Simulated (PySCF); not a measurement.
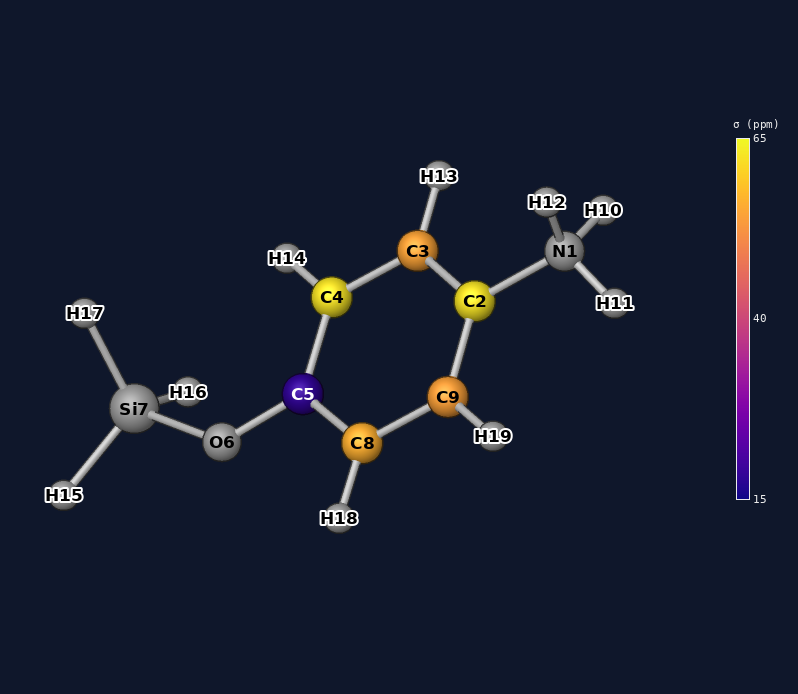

Atoms are coloured by their isotropic NMR shieldings (C only, the others grey). State: charge +1, singlet. The geometry was computed by an optimisation with PBE0-D3(BJ)/def2-SVP. No frequency run is at hand to confirm it as a minimum. Properties computed with GIAO PBE0/pcSseg-1 NMR shielding, non-relativistic, IEF-PCM chloroform (PySCF 2.14.0).

Give the isotropic NMR shieldings of the C atoms atom by atom.

| atom | σ (ppm) |
| --- | --- |
| C2 | 62.6 |
| C3 | 54.6 |
| C4 | 62.6 |
| C5 | 18.3 |
| C8 | 56.1 |
| C9 | 54.2 |

Timing: the PBE0/pcSseg-1 NMR shielding run behind this (19 atoms in its input) needed 33 s of wall time on one thread of Arm Neoverse V2, with a peak memory of 1.1 GiB. The host was shared with other jobs.
